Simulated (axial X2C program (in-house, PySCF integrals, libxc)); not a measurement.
## Run report: SeCa⁺, relativistic diatomic calculation

SeCa⁺, single determinant with Ω = 1/2 (not the lowest found). Computed at this level: PBE0, two-component X2C with atomic mean-field Coulomb and Gaunt terms, Se dyall-cv3z, Ca dyall-cv3z (cores contracted) (axial X2C program (in-house, PySCF integrals, libxc)).

**Input file**
```
{"zs": [34, 20], "q": 1, "bas": ["dyall-cv3z", "dyall-cv3z"], "levels": ["PBE0", "HF", "BLYP"], "cc": true, "r0": 2.54, "thr": -2.0, "nmax": 90, "npts": 10, "nst": 2, "ntry": 6}
```

The line is the task of a batch: nuclear charges, charge, bases, the levels to run, a first guess of the distance and further settings. This report covers PBE0 with spin-orbit coupling. The log is that of the reference distance 2.582 Å.

Hardware: 1 thread of Arm Neoverse V1, 24 GiB of memory available, shared host.

Launched within a batch (the task file carries these settings):
```bash
python <driver script> task.json out
```

**Output**
```
two-component X2C + atomic mean field  PBE0
basis functions 207  fitting functions 931  grid points 5803
iter        total energy     max residual
   1      -3108.265756782     1.96e+00
   2      -3108.813579672     5.36e-03
   3      -3108.813527051     5.48e-03
   4      -3108.814370287     9.84e-04
   5      -3108.814390480     4.13e-04
   6      -3108.814393193     1.29e-04
   7      -3108.814393796     2.86e-05
   8      -3108.814393933     2.00e-05
   9      -3108.814394021     1.40e-05
  10      -3108.814394093     3.31e-06
  11      -3108.814394097     1.26e-06
  12      -3108.814394097     4.40e-07
converged
one-electron -4578.69274338  Coulomb 1455.93152832  exact exchange -30.55587623  xc functional -93.83019145  nuclear repulsion 139.36502844  atomic mean-field constant -1.03213980
```

**The points of the curve**

```csv
R (Å),E (hartree),"dipole (D; origin at the first atom, positive when the second is positive)",highest filled (eV),lowest empty (eV)
2.246,−3108.787981,13.93,−11.53,−9.37
2.350,−3108.803290,14.76,−11.14,−9.09
2.427,−3108.810094,15.35,−10.92,−8.90
2.505,−3108.813558,15.93,−10.73,−8.72
2.582,−3108.814394,16.51,−10.55,−8.56
2.672,−3108.812817,17.16,−10.36,−8.38
2.763,−3108.809214,17.79,−10.18,−8.22
2.879,−3108.802517,18.57,−9.98,−8.03
3.021,−3108.792414,19.46,−9.77,−7.84
```

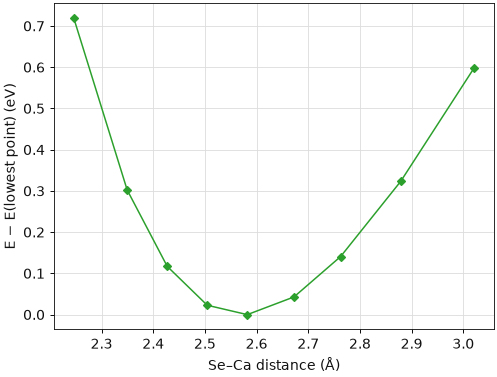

Figure 1. Energy at 9 bond lengths, for one set of occupations held fixed; the line joins the points. A polynomial of degree 6 through 9 points gives rₑ = 2.571 Å, ωₑ = 312.3 cm⁻¹, ωₑxₑ = 0.78 cm⁻¹ and Bₑ = 0.09569 cm⁻¹. The minimum lies 2.46 eV below Se + Ca⁺, each computed as one determinant at the same level.

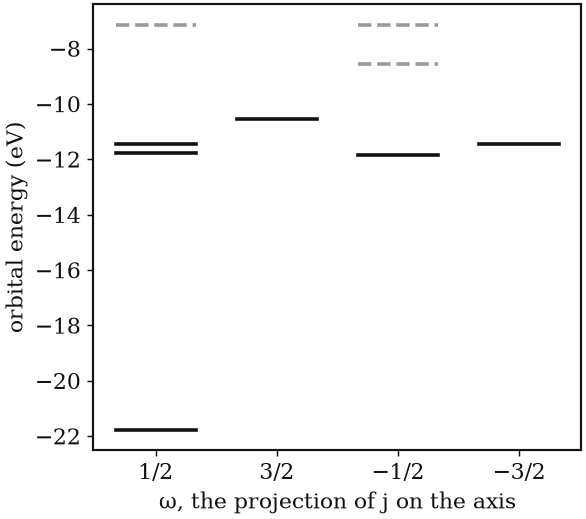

Figure 2. Orbital energies near the frontier at 2.58 Å, filled (solid) and empty (dashed). The highest filled spinor (3/2; 79 % Se p, 14 % Ca d) lies at −10.55 eV, the lowest empty one (−1/2; 76 % Se p, 16 % Ca d) at −8.56 eV.

**Summary**

| quantity | value |
| --- | --- |
| outcome | converged |
| bond length rₑ | 2.571 Å |
| ωₑ | 312.3 cm⁻¹ |
| energy at the minimum | −3108.81441 hartree |
| depth below the fragments | 2.46 eV |
| wall time | 7.7 s |

**Notes**

Caveats: 9 of the 10 points asked for were kept.
